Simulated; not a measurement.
# Ga2Se3 (alpha (ferroelectric) quintuple layer): G0W0 under other settings

A base run on Ga2Se3 (alpha (ferroelectric) quintuple layer), then changed inputs.

Main program and level: unnamed code; G0W0 on PBE, plane waves, PAW; PAW set soft_1.

**1. Starting point**

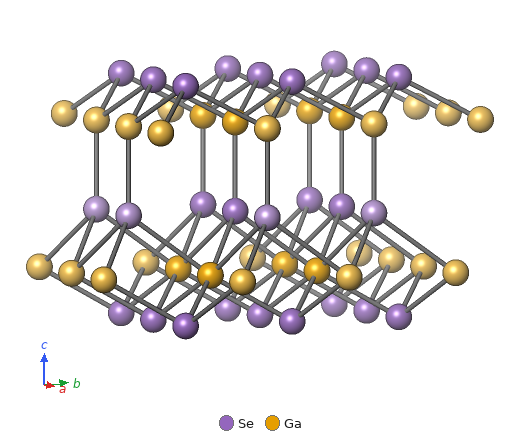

Start, viewed from the side, with the c axis up; selenium purple, gallium orange. 2×2×1 cells are drawn. Some periodic images of atoms are drawn too.

The cell holds 5 atoms: 3 Se and 2 Ga. Cell: a = 3.842 Å, b = 3.842 Å, c = 35.900 Å, α = 90.0°, β = 90.0°, γ = 120.0°. Vacuum lies along c.

As a file:

```cif
data_structure
_symmetry_space_group_name_H-M 'P 1'
_symmetry_Int_Tables_number 1
_cell_length_a 3.8424
_cell_length_b 3.8424
_cell_length_c 35.9000
_cell_angle_alpha 90.000
_cell_angle_beta 90.000
_cell_angle_gamma 120.000
_cell_volume 459.01
loop_
_atom_site_label
_atom_site_type_symbol
_atom_site_fract_x
_atom_site_fract_y
_atom_site_fract_z
_atom_site_occupancy
Se1 Se 0.00000 0.00000 0.58843 1
Ga2 Ga 0.33333 0.66667 0.55657 1
Se3 Se 0.33333 0.66667 0.49083 1
Ga4 Ga 0.66667 0.33333 0.44621 1
Se5 Se 0.00000 0.00000 0.41157 1
```

The structure was relaxed with PBE. The runs that relaxed it are not among those shown. The Coulomb interaction is cut off across the vacuum.

**2. The base run: 6×6×1 mesh, 253 empty bands, screening to 39 eV, PAW set soft_1 files**

Now the one-shot GW correction: screening in the RPA, then the self-energy of the levels asked for. This step takes PAW set soft_1 files.

input.yaml reads:

```yaml
crystal:
  lattice:
    - [3.8423570834, 0.0, 0.0]
    - [-1.9211785417, 3.3275788446, 0.0]
    - [0.0, 0.0, 35.9]
  atoms:
    - { symbol: Se, position: [0.0, 0.0, 0.5884270315] }
    - { symbol: Ga, position: [0.3333333333, 0.6666666667, 0.556571838] }
    - { symbol: Se, position: [0.3333333333, 0.6666666667, 0.4908311595] }
    - { symbol: Ga, position: [0.6666666667, 0.3333333333, 0.4462090722] }
    - { symbol: Se, position: [0.0, 0.0, 0.4115729685] }
  periodic: [true, true, false]
kpoints:
  mp_grid: { grid: [6, 6, 1] }
hamiltonian:
  xc: pbe
  pseudopotentials: { kind: paw, paw: { folder: soft_1 } }
scf:
  occupations: { method: fixed }
gw:
  n_empty_bands: 253
  ecut_chi: 39.0
  qp_bands: [v2, c2]
  qp_kpoints: band_edges
  screening: { model: contour_deformation }
```

On the command line:

```sh
$ dft run input.yaml --threads 4 --pin off --max-ram 17510MiB --backend cpu --events-out ev --progress --plain --runs-dir out
```

Numbers of over 12 decimals in the logs are rounded to 6 here.

Output:

```text
Engine: dft, aarch64-unknown-linux-gnu
Pseudopotentials: kind: paw
Pseudopotential: Se, paw, valence charge 16, recommended cutoff 420 eV (normal), soft_1/Se.paw
Pseudopotential: Ga, paw, valence charge 13, recommended cutoff 420 eV (normal), soft_1/Ga.paw
Functional definition: PBE
  parameter kappa = 0.804
  parameter beta = 0.066725
  exchange = pbe_x(kappa = kappa, mu = beta*pi^2/3)
  correlation = pbe_c(beta = beta)
Crystal: 5 atoms, lattice volume = 459.008 Å³
Basis set: ecut = 420 eV, 8927 PW (Γ)
Bands: 45, of which v1, the nominal top of the filled ones, is band 37 counted from 1 (36 counted from 0)
Symmetry: 6 space group operations
Space group: P3m1 (ITA 156), of the structure as read, at distance tolerance 7.7e-5 Å
k-points: 7 of 36 (time reversal used)
Non-local potential: Se, projectors of the file, l = 0: 2, l = 1: 2, l = 2: 3, l = 3: 1
Non-local potential: Ga, projectors of the file, l = 0: 2, l = 1: 2, l = 2: 3, l = 3: 1
PAW form: soft (Blöchl's): semilocal exchange-correlation on the pseudo side does not see the compensation charge
PAW one-centre angular grid: Se, 590 points (default); XC on 64 Gauss nodes
PAW one-centre angular grid: Ga, 590 points (default); XC on 64 Gauss nodes
Initial density: superposition of atomic densities (neutral atoms: chi_scale 0, normalization atom)
Initial wavefunctions: pseudopotential atomic-orbital guess
Functional: x = pbe(κ = 0.804, μ = 0.219515), c = pbe(β = 0.066725)
iter 1 solved again at ethr=3.08e-3 eV; its pass at ethr=3.10e-3 eV (dr2=2.28e0 eV) is discarded
SCF iter   1: F=—  HF=-23976.323967 eV  |F-HF|=—  |Δ(HF+E_count)|=         —  Δρ=1.92e-2  dr2=2.29e0  ethr=3.08e-3  ⟨swp⟩=1.0  Hψ=1530  notcnv=0  defer=40
preconditioner: auto → Resta (q_TF=auto, 2.013 Å⁻¹)  ε∞=1.7  [insulator: Δε(μ)=1.601 eV  Ē_g=13.956 eV  n_scr=64 (ndim 8)  ℏωp=11.5 eV  f_vac=0.722  ε∞_Penn≈1.7  vacuum switching on, ρ_ref=1.4e-2 e/Å³]
SCF iter   2: F=—  HF=-23976.184442 eV  |F-HF|=—  |Δ(HF+E_count)|=   1.40e-1  Δρ=1.09e-2  dr2=5.95e0  ethr=3.08e-3  ⟨swp⟩=5.0  Hψ=959  notcnv=0  defer=42  recentre
SCF iter   3: F=—  HF=-23976.144901 eV  |F-HF|=—  |Δ(HF+E_count)|=   3.95e-2  Δρ=1.20e-2  dr2=2.93e0  ethr=3.08e-3  ⟨swp⟩=3.7  Hψ=472  notcnv=0  defer=42
SCF iter   4: F=—  HF=-23975.851014 eV  |F-HF|=—  |Δ(HF+E_count)|=   2.94e-1  Δρ=4.55e-3  dr2=1.83e-1  ethr=3.08e-3  ⟨swp⟩=2.0  Hψ=397  notcnv=0  defer=42
SCF iter   5: F=—  HF=-23975.853550 eV  |F-HF|=—  |Δ(HF+E_count)|=   2.54e-3  Δρ=1.49e-3  dr2=8.21e-2  ethr=2.48e-4  ⟨swp⟩=3.3  Hψ=459  notcnv=0  defer=42
SCF iter   6: F=—  HF=-23975.845751 eV  |F-HF|=—  |Δ(HF+E_count)|=   7.80e-3  Δρ=4.42e-4  dr2=3.86e-3  ethr=1.11e-4  ⟨swp⟩=2.1  Hψ=427  notcnv=0  defer=42
[...]
E_hartree    = 125156.671012
  E_xc         = -379.957257
  E_vxc        = -380.487039  (∫ρ·V_xc dr)
  E_paw        = -10376.599926  (= ΣΔE_a)
  E_vpaw       = -1384.347454  (= ΣTr[D̂ρ^β])
  E_aug_tail   = -0.001574  (compensation charges beyond the density's cutoff)
  E_ewald      = 112415.378479
  E_smearing   = -0.000000  (= −TS)
  E_closure    = 0.000000  (closes the sum)
  Σ components = -23975.845761   (vs F -23975.845761, Δ=0.00e0)
--- Band table (eV; the first three rows and the last of 7) ---
  k-point 0: bands = [... 33 lower, -5.8684, -5.8684, -5.6900, -5.6900, -4.5662, -3.6263, -1.8246 (-1.8246°), -1.0554 (-1.0554°), ... 4 higher]
  k-point 1: bands = [... 33 lower, -6.7563, -6.5627, -6.3237, -5.4947, -3.6054, -2.8913, -1.7572 (-1.7572°), -0.9952 (-0.9952°), ... 4 higher]
  k-point 2: bands = [... 33 lower, -7.3995, -7.2829, -6.5113, -5.6490, -4.0237, -3.4620, -2.2190, -0.7683 (-0.7683°), ... 4 higher]
  k-point 6: bands = [... 33 lower, -8.1703, -7.8361, -7.4479, -5.9521, -3.4822, -2.9813, -1.3245, -0.4394, ... 4 higher]
  ° read free of the cell's end (the report's vacuum.weakly_bound_levels)
--- G₀W₀: contour deformation, 7 samples at zero and on the imaginary axis and 2 off it, 36 q-points, 253 empty bands' worth ---
  eigenvalues of the whole cell's RPA ε∞ on this k-mesh (on a slab, of 1 + 4πα/V) = 1.2227, 3.4782, 3.4782; static W/v taken at q = 0 is 0.469957
  gw.qp_kpoints: band_edges: 5 of 7 stored k-points solved, in 1 pass; an edge of the gap read off the rows below is read off those points alone
    valence top: of the k-points left out ik 5 came nearest to being solved in a further pass, in band 37 (counted from 1, as in the quasiparticle table): it holds the edge there only if its correction is more favourable than any solved in that band by at least 0.544 eV; those differ by 0.087 eV
    conduction bottom: of the k-points left out ik 5 came nearest to being solved in a further pass, in band 38 (counted from 1, as in the quasiparticle table): it holds the edge there only if its correction is more favourable than any solved in that band by at least 0.877 eV; those differ by 0.214 eV
    ik  band        ε_KS         Σx   Σc(E_QP)       V_xc       Z   E_QP_lin       E_QP  E_QP is
     0    36     -5.6900   -17.8087     2.1055   -15.4600  0.7318    -5.9352    -5.9331  root
     0    37     -5.6900   -17.8087     2.1055   -15.4600  0.7318    -5.9352    -5.9331  root
     0    38     -4.5662   -10.4814    -2.6920   -13.9638  0.7634    -3.7500    -3.7758  root
     0    39     -3.6263   -10.4880    -3.0297   -14.3744  0.7608    -2.7345    -2.7696  root
     1    36     -6.3237   -16.7551     2.2476   -14.1980  0.7148    -6.6379    -6.6332  root
     1    37     -5.4947   -17.8357     2.0242   -15.5985  0.7335    -5.7091    -5.7076  root
     1    38     -3.6054   -11.0181    -2.9313   -14.8383  0.7500    -2.6742    -2.7166  root
     1    39     -2.8913   -10.3165    -3.2586   -14.4337  0.7440    -1.9928    -2.0327  root
[...]
6    36     -7.4479   -17.0858     2.3089   -14.4827  0.6992    -7.7457    -7.7422  root
     6    37     -5.9521   -17.0388     2.2553   -14.4837  0.7167    -6.2556    -6.2519  root
     6    38     -3.4822    -9.1746    -3.0662   -12.9154  0.7505    -2.7885    -2.8076  root
     6    39     -2.9813   -10.4114    -3.2936   -14.6069  0.7430    -2.0310    -2.0794  root
[key lines of the parts left out:]
SCF converged after 12 iterations
Free energy (F): -23975.845761 eV
Fermi energy:    -5.494708 eV
```

It took 2.5 min on 4 threads of Arm Neoverse V1, shared host; peak memory 3.1 GiB.

The column dr2 measures how far the density is from self-consistency, as an energy; F and HF (Harris–Foulkes) agree once it is small.

This step gave:

```
bands summed                                 : 290
plane waves in the screening matrix          : 211
q-points in the mesh                         : 36
G0W0 gap on the mesh                         : 1.932 eV
k of the valence top                         : 0, 0.1667, 0
k of the conduction bottom                   : 0, 0, 0
starting gap on the mesh                     : 0.9285 eV
Z at the valence top                         : 0.7335
Z at the conduction bottom                   : 0.7634
least direct G0W0 gap on the computed points : 2.157 eV
```

The gap on the mesh goes from 0.93 eV to 1.93 eV, a correction of +1.00 eV. Between the two edge states, bare exchange in place of the xc potential would open the gap by 5.72 eV, and correlation takes back 4.72 eV.

**3. Variant: frequency model**

input.yaml: that of step 2 with these lines changed.

```diff
@@ -24,2 +24,2 @@
   qp_kpoints: band_edges
-  screening: { model: contour_deformation }
+  screening: { model: godby_needs }
```

Output:

```text
[...]
Crystal: 5 atoms, lattice volume = 459.008 Å³
Basis set: ecut = 420 eV, 8927 PW (Γ)
Bands: 45, of which v1, the nominal top of the filled ones, is band 37 counted from 1 (36 counted from 0)
[... 1 set-up line as in the run before ...]
[...]
k-points: 7 of 36 (time reversal used)
[...]
SCF iter  12: F=-23975.845761 eV  HF=-23975.845761 eV  |F-HF|=7.97e-9  |Δ(HF+E_count)|=   2.80e-8  Δρ=1.34e-6  dr2=1.07e-8  ethr=1.35e-10  ⟨swp⟩=18.6  Hψ=1927  notcnv=0
SCF 1 converged in 12 iterations: F = -23975.845761 eV  dr2 = 1.07e-8
[...]
NSCF: frozen V_eff on 7 k-points
G₀W₀ screening: q 1/7
[... further progress lines ...]
SCF converged after 12 iterations
Free energy (F): -23975.845761 eV
[...]
Internal energy: -23975.845761 eV  (E = F + TS)
E sigma→0 (E₀):  -23975.845761 eV
Fermi energy:    -5.494708 eV
[...]
--- Band table (eV; the first three rows and the last of 7) ---
  k-point 0: bands = [... 33 lower, -5.8684, -5.8684, -5.6900, -5.6900, -4.5662, -3.6263, -1.8246 (-1.8246°), -1.0554 (-1.0554°), ... 4 higher]
  k-point 1: bands = [... 33 lower, -6.7563, -6.5627, -6.3237, -5.4947, -3.6054, -2.8913, -1.7572 (-1.7572°), -0.9952 (-0.9952°), ... 4 higher]
  k-point 2: bands = [... 33 lower, -7.3995, -7.2829, -6.5113, -5.6490, -4.0237, -3.4620, -2.2190, -0.7683 (-0.7683°), ... 4 higher]
  k-point 6: bands = [... 33 lower, -8.1703, -7.8361, -7.4479, -5.9521, -3.4822, -2.9813, -1.3245, -0.4394, ... 4 higher]
  ° read free of the cell's end (the report's vacuum.weakly_bound_levels)
--- G₀W₀: ω_p = 30.8066 eV, 36 q-points, 253 empty bands' worth ---
[...]
GN-PPA: 786968/2319979 pairs with Re ω̃² < 0 across q-mesh
[...]
0    36     -5.6900   -17.8087     2.0819   -15.4600  0.7842    -5.9573    -5.9567  root
     0    37     -5.6900   -17.8087     2.0819   -15.4600  0.7842    -5.9573    -5.9567  root
     0    38     -4.5662   -10.4814    -2.6548   -13.9638  0.7998    -3.7334    -3.7386  root
     0    39     -3.6263   -10.4880    -2.9777   -14.3744  0.7997    -2.7109    -2.7175  root
     1    36     -6.3237   -16.7551     2.1883   -14.1980  0.7792    -6.6938    -6.6925  root
     1    37     -5.4947   -17.8357     2.0130   -15.5985  0.7829    -5.7192    -5.7188  root
     1    38     -3.6054   -11.0181    -2.8498   -14.8383  0.7927    -2.6271    -2.6350  root
     1    39     -2.8913   -10.3165    -3.1726   -14.4337  0.7930    -1.9389    -1.9467  root
[...]
6    36     -7.4479   -17.0858     2.2138   -14.4827  0.7763    -7.8387    -7.8373  root
     6    37     -5.9521   -17.0388     2.2158   -14.4837  0.7773    -6.2925    -6.2914  root
     6    38     -3.4822    -9.1746    -3.0332   -12.9154  0.7947    -2.7705    -2.7746  root
     6    39     -2.9813   -10.4114    -3.2018   -14.6069  0.7917    -1.9783    -1.9876  root
```

The job ended after 2.3 min (4 threads; peak memory 3.1 GiB).

The G0W0 gap on the mesh is 1.980 eV.

Against the base:

| setting | base | variant |
| --- | --- | --- |
| frequency model | contour deformation | plasmon pole |

```
                                    quantity  variant   base
                    starting gap on the mesh    0.929  0.929
                        G0W0 gap on the mesh    1.980  1.932
least direct G0W0 gap on the computed points    2.218  2.157
                        Z at the valence top    0.783  0.734
                  Z at the conduction bottom    0.800  0.763
```

**4. Results**

```
base            : 1.93 eV, 2.5 min
frequency model : 1.98 eV, 2.3 min
```

In words: Frequency model: the gap moves by +0.05 eV. All runs here use a coarse mesh and modest cutoffs; they test settings and are not final values. Mesh or cutoff lie under what a gap needs, so these runs test behaviour and cost; their gaps are not to be quoted. The mesh in the plane is coarse for a sheet; gap and any exciton binding can still move on denser ones. The many-body steps are scalar-relativistic: spin-orbit coupling is not in them.

[Paths, hosts, dates, memory and timing lines, banners, echoed tables and standing remarks are left out of the program output.]

[Logs are printed without paths, hosts, clocks, repeated set-up lines and the standing remarks that a program may print on its own settings, such as how far it seeks lower states.]

[Runs of the session that timed out or met a known fault of the program may be left out.]

[Cells called generated may have been cut or substituted from an entry of the Crystallography Open Database or the Materials Project.]

[Hosts, paths, dates, database ids (printed as entryN), source tags and the programs' standing remarks are cut or masked in the printed files.]
